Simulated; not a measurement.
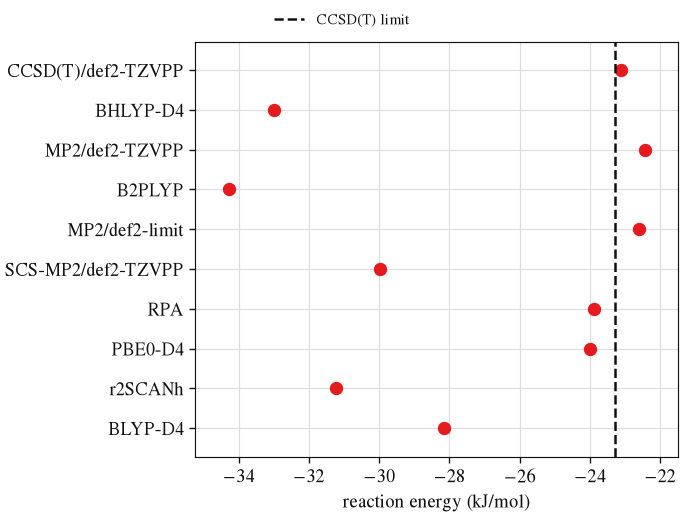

Electronic reaction energy of Ge₃SiH₁₀ ([SiH3][GeH2][GeH2][GeH3]) + HCl (Cl) → GeSiH₅Cl ([SiH3][GeH2][Cl]) + Ge₂H₆ ([GeH3][GeH3]) (SMILES in brackets) at several levels (functionals in def2-TZVPP unless a basis is named), isolated molecules at PBE0-D4 triple-zeta geometries, minima by their frequencies, no zero-point or thermal terms. The line is frozen-core CCSD(T) at the basis limit (MP2 extrapolated from triple and quadruple zeta, plus CCSD(T) less MP2 in a smaller set). B2PLYP and RPA hold a correlation term that converges slowly with the basis, so part of the distance to the limit is basis error. No dispersion term is added to B2PLYP and r2SCANh. The distance of CCSD(T)/def2-TZVPP, MP2/def2-TZVPP and SCS-MP2/def2-TZVPP to the limit includes basis error.

**What do zero-point energy and temperature add?**

Zero-point change 3.9 kJ/mol; at 298.15 K and 1 bar the CCSD(T) limit plus thermal terms gives an enthalpy of reaction of −23.8 and a free energy of −22.1 kJ/mol (harmonic PBE0-D4 modes, ideal gas).

**What range do the values span, the line included?**

From −34.3 kJ/mol (B2PLYP) to −22.4 kJ/mol (MP2/def2-TZVPP).

Note: no scalar relativity up to krypton; outer-core shells are correlated without core-valence functions, which makes the correlated values less sure; one conformer of each flexible molecule.
